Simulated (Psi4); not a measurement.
Run report: AlBrF, property calculation

- system: AlBrF, multiplicity 2, SMILES [F][Al][Br]
- method: PBE/def2-TZVPD, UKS (Psi4 1.11)

The geometry comes from this level: PBE0-D4/def2-TZVP.

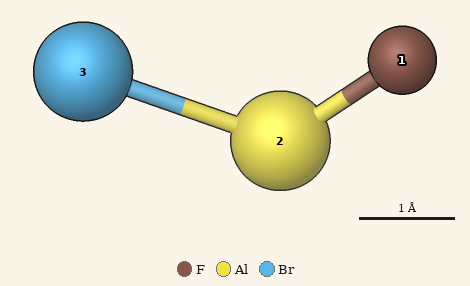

Figure 1. The structure (ball-and-stick view, seen at a tilt; atoms are numbered from 1 in the order of the input). Sticks mark near contacts.

Summary:

| quantity | value |
| --- | --- |
| outcome | converged |
| total energy | −2915.972298 hartree |
| basis functions | 140 |
| ⟨S²⟩ | 0.752 |
| dipole moment | 1.52 D |
| hardware | 1 thread of Intel Xeon (Sapphire Rapids), 64 GiB of memory available, shared host |
| wall time | 8.7 s |
| peak memory | 1.1 GiB |

Input (job.inp):
```
memory 1600 MB

molecule m {
  0 2
  F     -1.120000     1.016600    -0.510500
  Al    -0.440000    -0.468200    -0.288800
  Br     1.549000    -0.613200     0.786200
  symmetry c1
}

set reference uks
set puream true
set scf_type pk
set dft_radial_points 50
set dft_spherical_points 194
set maxiter 150

result, w = energy('pbe/def2-TZVPD', return_wfn=True)
oeprop(w, 'DIPOLE', 'QUADRUPOLE', 'MULLIKEN_CHARGES', 'LOWDIN_CHARGES', title='PBE')
print_variables()
```

Launch command:
```bash
psi4 -i job.inp -o job.out -n 1
```

The program's output:
```
Psi4 1.11 release

   => Loading Basis Set <=

    Name: DEF2-TZVPD
    Role: ORBITAL
    Keyword: BASIS

         ---------------------------------------------------------
                                   SCF
                              UKS Reference
                        1 Threads,   1525 MiB Core
         ---------------------------------------------------------

  ==> Geometry <==

    Molecular point group: c1
    Full point group: Cs

    Geometry (in Angstrom), charge = 0, multiplicity = 2:

       Center              X                  Y                   Z               Mass
    ------------   -----------------  -----------------  -----------------  -----------------
         F           -2.024529963165     1.355916297425    -0.000000000000    18.998403162730
         AL          -1.321645236058    -0.134766428845    -0.000000000000    26.981538530000
         BR           0.939234917626    -0.280340913833     0.000000000000    78.918337600000

  Running in c1 symmetry.

  Rotational constants: A =      1.07489  B =      0.07643  C =      0.07136 [cm^-1]
  Rotational constants: A =  32224.33911  B =   2291.38905  C =   2139.27104 [MHz]
  Nuclear repulsion =  193.080917519279069

  Charge       = 0
  Multiplicity = 2
  Electrons    = 57
  Nalpha       = 29
  Nbeta        = 28

  ==> Algorithm <==

  SCF Algorithm Type is PK.
  DIIS enabled.
  MOM disabled.
  Fractional occupation disabled.
  Guess Type is SAD.
  Energy threshold   = 1.00e-06
  Density threshold  = 1.00e-06
  Integral threshold = 1.00e-12

  ==> Primary Basis <==

  Basis Set: DEF2-TZVPD
    Blend: DEF2-TZVPD
    Number of shells: 48
    Number of basis functions: 140
    Number of Cartesian functions: 160
    Spherical Harmonics?: true
    Max angular momentum: 3

  ==> DFT Potential <==

   => LibXC <=

    Version 7.1.2

   => Composite Functional: PBE <=

    PBE GGA Exchange-Correlation Functional

    Deriv               =              1
    GGA                 =           TRUE
    Meta                =          FALSE

    Exchange Hybrid     =          FALSE
    MP2 Hybrid          =          FALSE

   => Exchange Functionals <=

    1.0000     XC_GGA_X_PBE

   => Correlation Functionals <=

    1.0000     XC_GGA_C_PBE

   => LibXC Density Thresholds  <==

    XC_GGA_C_PBE:  1.00E-12
    XC_GGA_X_PBE:  1.00E-15

   => Molecular Quadrature <=

    Radial Scheme          =       TREUTLER
    Pruning Scheme         =           NONE
    Nuclear Scheme         =       TREUTLER

    Blocking Scheme        =         OCTREE
    BS radius alpha        =              1
    Pruning alpha          =              1
    Radial Points          =             50
    Spherical Points       =            194
    Total Points           =          28610
    Total Blocks           =            282
    Max Points             =            252
    Max Functions          =            137
    Weights Tolerance      =       1.00E-15

  ==> Integral Setup <==

  Using in-core PK algorithm.
   Calculation information:
      Number of atoms:                   3
      Number of AO shells:              48
      Number of primitives:             94
      Number of atomic orbitals:       160
      Number of basis functions:       140

      Integral cutoff                 1.00e-12
      Number of threads:                 1

  Performing in-core PK
  Using 97426770 doubles for integral storage.
  We computed 595363 shell quartets total.
  Whereas there are 692076 unique shell quartets.

  ==> DiskJK: Disk-Based J/K Matrices <==

    J tasked:                  Yes
    K tasked:                   No
    wK tasked:                  No
    Memory [MiB]:             1051
    Schwarz Cutoff:          1E-12

  Cached 100.0% of DFT collocation blocks in 0.091 [GiB].

  Minimum eigenvalue in the overlap matrix is 8.4634267478E-04.
  Reciprocal condition number of the overlap matrix is 1.4394732727E-04.
    Using symmetric orthogonalization.

  ==> Pre-Iterations <==

  SCF Guess: Superposition of Atomic Densities via on-the-fly atomic UHF (no occupation information).

   -------------------------
    Irrep   Nso     Nmo
   -------------------------
     A        140     140
   -------------------------
    Total     140     140
   -------------------------

  ==> Iterations <==

                        Total Energy        Delta E     RMS |[F,P]|

   @UKS iter SAD: -2914.22341943979336   -2.91422e+03   0.00000e+00
   @UKS iter   1: -2915.46532695954193   -1.24191e+00   1.24438e-02 ADIIS/DIIS
   @UKS iter   2: -2914.32725367519288    1.13807e+00   1.81094e-02 ADIIS/DIIS
   @UKS iter   3: -2915.83508102375799   -1.50783e+00   4.69382e-03 ADIIS/DIIS
   @UKS iter   4: -2915.96743506794155   -1.32354e-01   8.59123e-04 ADIIS/DIIS
   @UKS iter   5: -2915.96761677778159   -1.81710e-04   5.93214e-04 ADIIS/DIIS
   @UKS iter   6: -2915.97206806747226   -4.45129e-03   1.59432e-04 ADIIS/DIIS
   @UKS iter   7: -2915.97228214024017   -2.14073e-04   4.40954e-05 DIIS
   @UKS iter   8: -2915.97229761449853   -1.54743e-05   3.64000e-06 DIIS
   @UKS iter   9: -2915.97229775513188   -1.40633e-07   1.47652e-06 DIIS
   @UKS iter  10: -2915.97229777713801   -2.20061e-08   3.98392e-07 DIIS
  Energy and wave function converged.

  ==> Post-Iterations <==

   Electrons on quadrature grid:
      Nalpha   =   29.0000368980 ; deviation = 3.690e-05
      Nbeta    =   28.0000356558 ; deviation = 3.566e-05
      Ntotal   =   57.0000725538 ; deviation = 7.255e-05

   @Spin Contamination Metric:   1.639832416E-03
   @S^2 Expected:                7.500000000E-01
   @S^2 Observed:                7.516398324E-01
   @S   Expected:                5.000000000E-01
   @S   Observed:                5.000000000E-01

    Orbital Energies [Eh]
    ---------------------

    Alpha Occupied:

       1A   -481.017174     2A    -61.823586     3A    -55.736892
       4A    -55.735095     5A    -55.734811     6A    -55.433014
       7A    -24.240180     8A     -8.418632     9A     -6.292010
      10A     -6.286767    11A     -6.285919    12A     -3.989189
      13A     -2.594736    14A     -2.591309    15A     -2.588695
      16A     -2.494863    17A     -2.493282    18A     -2.492776
      19A     -2.488807    20A     -2.488760    21A     -1.061267
      22A     -0.714550    23A     -0.425287    24A     -0.369568
      25A     -0.367688    26A     -0.353098    27A     -0.287582
      28A     -0.283696    29A     -0.211766

    Alpha Virtual:

      30A     -0.094649    31A     -0.028063    32A     -0.015659
      33A      0.001321    34A      0.028798    35A      0.029299
      36A      0.035195    37A      0.047420    38A      0.055686
      39A      0.066251    40A      0.072779    41A      0.079558
      42A      0.105068    43A      0.129142    44A      0.131828
      45A      0.139900    46A      0.144713    47A      0.156521
      48A      0.161919    49A      0.173568    50A      0.190769
      51A      0.215279    52A      0.217601    53A      0.229376
      54A      0.233377    55A      0.252330    56A      0.255278
      57A      0.294986    58A      0.299186    59A      0.328015
      60A      0.374829    61A      0.406176    62A      0.424848
      63A      0.431493    64A      0.436964    65A      0.441936
      66A      0.462529    67A      0.487744    68A      0.516490
      69A      0.554865    70A      0.575570    71A      0.578982
      72A      0.601990    73A      0.620346    74A      0.712940
      75A      0.729808    76A      0.744906    77A      0.747279
      78A      0.760820    79A      0.773833    80A      0.794529
      81A      0.804517    82A      0.877618    83A      0.890791
      84A      0.936465    85A      0.965167    86A      1.023081
      87A      1.054443    88A      1.093464    89A      1.101952
      90A      1.348015    91A      1.443921    92A      1.445257
      93A      1.446598    94A      1.446681    95A      1.447999
      96A      1.472184    97A      1.486169    98A      1.522224
      99A      1.555574   100A      1.606521   101A      1.637489
     102A      1.683059   103A      1.728481   104A      1.798333
     105A      1.952745   106A      1.976927   107A      2.009819
     108A      2.180939   109A      2.189240   110A      2.290329
     111A      2.350900   112A      2.389577   113A      2.644254
     114A      3.274988   115A      3.341477   116A      3.652451
     117A      4.026179   118A      4.026256   119A      4.039691
     120A      4.061045   121A      4.089330   122A      4.104616
     123A      6.733882   124A      6.738849   125A      6.742004
     126A      6.745437   127A      6.786713   128A      6.788940
     129A      6.797789   130A      7.233678   131A      7.446591
     132A      8.295106   133A      8.310256   134A      8.374290
     135A      8.409040   136A      8.586257   137A      9.028347
     138A      9.191680   139A      9.497532   140A     56.629283

    Beta Occupied:

       1A   -481.016812     2A    -61.823387     3A    -55.736216
       4A    -55.734952     5A    -55.734615     6A    -55.430800
       7A    -24.238525     8A     -8.418136     9A     -6.290930
      10A     -6.286519    11A     -6.285582    12A     -3.985535
      13A     -2.591095    14A     -2.586515    15A     -2.585128
      16A     -2.493719    17A     -2.492383    18A     -2.491778
      19A     -2.488597    20A     -2.488534    21A     -1.057836
      22A     -0.710236    23A     -0.418059    24A     -0.365971
      25A     -0.365773    26A     -0.344875    27A     -0.285652
      28A     -0.280899

    Beta Virtual:

      29A     -0.155758    30A     -0.060878    31A     -0.010734
      32A      0.002350    33A      0.020471    34A      0.033433
      35A      0.038309    36A      0.041418    37A      0.059279
      38A      0.063523    39A      0.081043    40A      0.085540
      41A      0.098800    42A      0.114786    43A      0.135933
      44A      0.140121    45A      0.155115    46A      0.159109
      47A      0.164527    48A      0.172042    49A      0.181047
      50A      0.201083    51A      0.240848    52A      0.242083
      53A      0.243431    54A      0.247900    55A      0.266920
      56A      0.271005    57A      0.306263    58A      0.313357
      59A      0.344067    60A      0.379334    61A      0.411981
      62A      0.433532    63A      0.434604    64A      0.445644
      65A      0.449395    66A      0.475381    67A      0.502773
      68A      0.533542    69A      0.566421    70A      0.582657
      71A      0.589907    72A      0.611775    73A      0.624356
      74A      0.735507    75A      0.750733    76A      0.753806
      77A      0.771323    78A      0.800438    79A      0.812235
      80A      0.817758    81A      0.819041    82A      0.906433
      83A      0.913736    84A      0.959600    85A      0.976529
      86A      1.034242    87A      1.066887    88A      1.103737
      89A      1.115099    90A      1.355231    91A      1.445444
      92A      1.446458    93A      1.448840    94A      1.449114
      95A      1.454277    96A      1.480400    97A      1.493133
      98A      1.527978    99A      1.564698   100A      1.610046
     101A      1.641948   102A      1.691655   103A      1.734516
     104A      1.809587   105A      1.967832   106A      1.990066
     107A      2.027982   108A      2.182311   109A      2.191048
     110A      2.294590   111A      2.359535   112A      2.400500
     113A      2.648188   114A      3.276303   115A      3.344990
     116A      3.658055   117A      4.027094   118A      4.027267
     119A      4.043148   120A      4.064927   121A      4.093385
     122A      4.109206   123A      6.734305   124A      6.739566
     125A      6.745228   126A      6.748327   127A      6.790747
     128A      6.792440   129A      6.802634   130A      7.239147
     131A      7.451444   132A      8.297066   133A      8.312279
     134A      8.379306   135A      8.415623   136A      8.593232
     137A      9.033912   138A      9.201317   139A      9.501296
     140A     56.631207

    Final Occupation by Irrep:
              A
    DOCC [    28 ]
    SOCC [     1 ]
    NA   [    29 ]
    NB   [    28 ]

  @UKS Final Energy: -2915.97229777713801

   => Energetics <=

    Nuclear Repulsion Energy =            193.0809175192790690
    One-Electron Energy =               -4443.7506429836003008
    Two-Electron Energy =                1454.5524423583651696
    DFT Exchange-Correlation Energy =    -119.8550146711818485
    Empirical Dispersion Energy =           0.0000000000000000
    VV10 Nonlocal Energy =                  0.0000000000000000
    Total Energy =                      -2915.9722977771380101

  UHF NO Occupations:
  HONO-2 :   27  A 1.9996459
  HONO-1 :   28  A 1.9996439
  HONO-0 :   29  A 1.0000000
  LUNO+0 :   30  A 0.0003561
  LUNO+1 :   31  A 0.0003541
  LUNO+2 :   32  A 0.0000652
  LUNO+3 :   33  A 0.0000167

Computation Completed

Properties will be evaluated at   0.000000,   0.000000,   0.000000 [a0]

Properties computed using the SCF density matrix

 Multipole Moments:

 ------------------------------------------------------------------------------------
     Multipole            Electronic (a.u.)      Nuclear  (a.u.)        Total (a.u.)
 ------------------------------------------------------------------------------------

 L = 1.  Multiply by 2.5417464519 to convert [e a0] to [Debye]
 Dipole X            :          4.5448655           -4.7789957           -0.2341303
 Dipole Y            :         -1.7577369            1.2081985           -0.5495384
 Dipole Z            :          0.0000000           -0.0000000            0.0000000
 Magnitude           :                                                    0.5973352

 ------------------------------------------------------------------------------------

	total time  =          7 seconds =       0.12 minutes

Properties will be evaluated at   0.000000,   0.000000,   0.000000 [a0]

Properties computed using the PBE density matrix

 Multipole Moments:

 ------------------------------------------------------------------------------------
     Multipole            Electronic (a.u.)      Nuclear  (a.u.)        Total (a.u.)
 ------------------------------------------------------------------------------------

 L = 1.  Multiply by 2.5417464519 to convert [e a0] to [Debye]
 Dipole X            :          4.5448655           -4.7789957           -0.2341303
 Dipole Y            :         -1.7577369            1.2081985           -0.5495384
 Dipole Z            :          0.0000000           -0.0000000            0.0000000
 Magnitude           :                                                    0.5973352

 L = 2.  Multiply by 1.3450342976 to convert [e a0^2] to [Debye ang]
 Quadrupole XX       :       -350.1857744          323.0809198          -27.1048546
 Quadrupole XY       :        115.6206302         -112.8673370            2.7532933
 Quadrupole XZ       :         -0.0000000            0.0000000           -0.0000000
 Quadrupole YY       :        -98.3916546           69.7549410          -28.6367136
 Quadrupole YZ       :         -0.0000000           -0.0000000           -0.0000000
 Quadrupole ZZ       :        -24.8453869            0.0000000          -24.8453869
 Traceless XX        :       -192.3781691          192.1356329           -0.2425362
 Traceless YY        :         59.4159507          -61.1903459           -1.7743952
 Traceless ZZ        :        132.9622184         -130.9452869            2.0169314

 ------------------------------------------------------------------------------------
  Mulliken Charges: (a.u.)
   Center  Symbol    Alpha    Beta     Spin     Total
       1     F     4.60740  4.58708  0.02032 -0.19448
       2    AL     6.75853  5.89060  0.86793  0.35087
       3    BR    17.63407 17.52232  0.11175 -0.15639

   Total alpha = 29.00000, Total beta = 28.00000, Total charge =  0.00000

  Lowdin Charges: (a.u.)
   Center  Symbol    Alpha    Beta     Spin     Total
       1     F     4.72042  4.58453  0.13589 -0.30496
       2    AL     6.78693  6.11732  0.66961  0.09575
       3    BR    17.49265 17.29815  0.19450  0.20920

  Total alpha = 29.00000, Total beta = 28.00000, Total charge = -0.00000

  Variable Map:
  ----------------------------------------------------------------------------
  "CURRENT ENERGY"              =>   -2915.972297777138
  "CURRENT REFERENCE ENERGY"    =>   -2915.972297777138
  "DD SOLVATION ENERGY"         =>       0.000000000000
  "DFT FUNCTIONAL TOTAL ENERGY" =>   -2915.972297777138
  "DFT TOTAL ENERGY"            =>   -2915.972297777138
  "DFT VV10 ENERGY"             =>       0.000000000000
  "DFT XC ENERGY"               =>    -119.855014671182
  "GRID ELECTRONS ALPHA"        =>      29.000036898009
  "GRID ELECTRONS BETA"         =>      28.000035655835
  "GRID ELECTRONS TOTAL"        =>      57.000072553844
  "NUCLEAR REPULSION ENERGY"    =>     193.080917519279
  "ONE-ELECTRON ENERGY"         =>   -4443.750642983600
  "PCM POLARIZATION ENERGY"     =>       0.000000000000
  "PE ENERGY"                   =>       0.000000000000
  "SCF ITERATION ENERGY"        =>   -2915.972297777138
  "SCF ITERATIONS"              =>      10.000000000000
  "SCF TOTAL ENERGY"            =>   -2915.972297777138
  "TWO-ELECTRON ENERGY"         =>    1454.552442358365
  "XC GRID RADIAL POINTS"       =>      50.000000000000
  "XC GRID SPHERICAL POINTS"    =>     194.000000000000
  "XC GRID TOTAL POINTS"        =>   28610.000000000000

  Array Variable Map:
  ----------------------------------------------------------------------------
  "CURRENT DIPOLE"              =>      -0.234130250423 ... 0.000000000006 1 by 3
  "PBE DIPOLE"                  =>      -0.234130250423 ... 0.000000000006 1 by 3
  "PBE QUADRUPOLE"              =>     -27.104854635663 ... -24.845386945000 1 by 6
  "SCF DIPOLE"                  =>      -0.234130250423 ... 0.000000000006 1 by 3
  "SCF TOTAL ENERGIES"          =>   -2914.223419439793 ... -2915.972297777138 1 by 11

    Psi4 run time: 0:00:07.55
```
